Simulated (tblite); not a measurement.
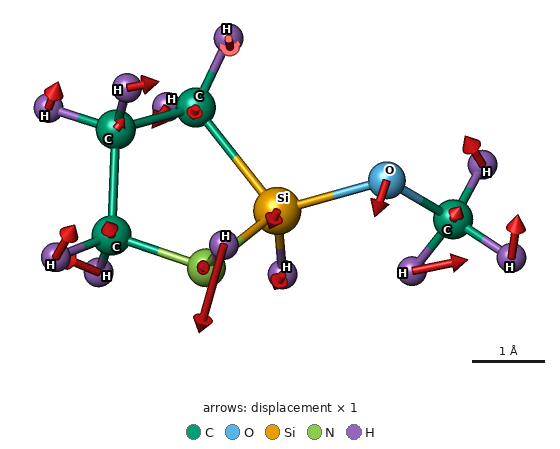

This is a relaxation of C₄H₁₁NOSi. The starting structure is drawn; red arrows show the displacements, at their true length. The two geometries are superimposed by the best rigid fit.

Style: ball-and-stick. Shown at a tilt.

All numbers below come from GFN2-xTB geometry optimisation, gas phase (tblite 0.8.0). 

> Atoms of which element are displaced furthest, and by how much?

Hydrogen: up to 1.50 Å, against 0.56 Å for oxygen.

> Describe the change and its energy.

Over 101 geometry steps the energy falls by 20.6 kcal/mol. The atom that moves furthest after the best rigid fit is an H atom (1.50 Å). Largest moves by element: H 1.50 Å, O 0.56 Å, Si 0.35 Å, C 0.32 Å, N 0.22 Å. Some distances before and after: N–Si 1.799 → 1.708 Å, O–Si 1.673 → 1.622 Å, H–N 1.043 → 1.005 Å, C–H 1.120 → 1.091 Å. Bond angles that change, for instance: C–O–Si 108.3° → 127.3°, Si–N–C 99.2° → 112.2°, Si–N–H 112.7° → 125.0°. Among other motions, torsion angles change about C–O by about 35°, O–Si by about 35°. The run took 1.2 s on 1 thread of Arm Neoverse N1, with other jobs on the host.
